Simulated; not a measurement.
# B on the N site in BN: how the atoms around it move

B on the N site in BN, a crystal with space group F4̄3m: charge state −1, in a supercell of 128 atoms whose total spin moment was set to 1 μB. The atoms were relaxed with r²SCAN.

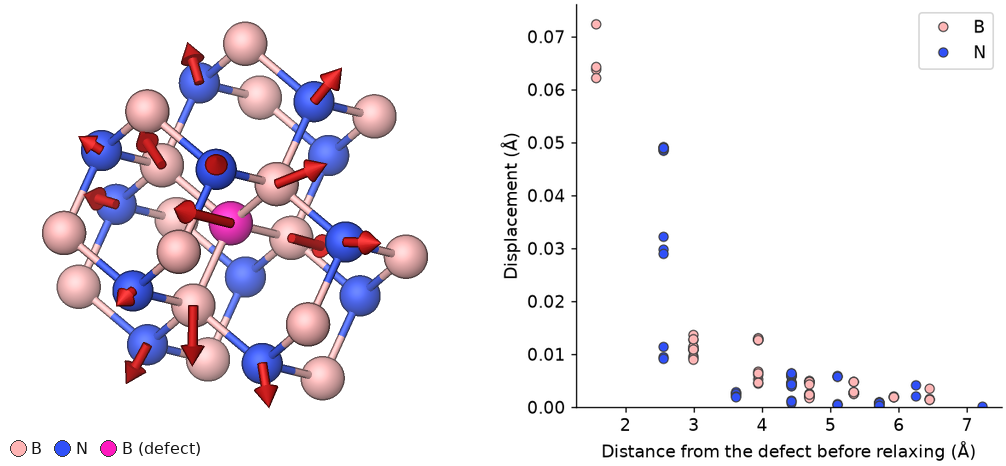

Left: the surroundings of the defect before relaxing, with arrows 16 times as long as the displacements. Right: how far each other atom moves.

The nearest neighbours of the B atom are four B. Their distance from it grows from 1.56 to 1.62 Å on average. They don't all do so alike: afterwards they lie between 1.59 and 1.73 Å away. The largest displacement of another atom is 0.07 Å; beyond 5.1 Å, half the shortest distance between a defect and its periodic image, no atom moves by more than 0.01 Å.

Cost of the run (relaxation of atoms, r2SCAN, spin-polarised, B65N63, 128 atoms, charge -1, k-mesh 1×1×1, cutoff 500 eV): 6.1 min of wall time on 8 threads of Arm Neoverse V2, shared host.
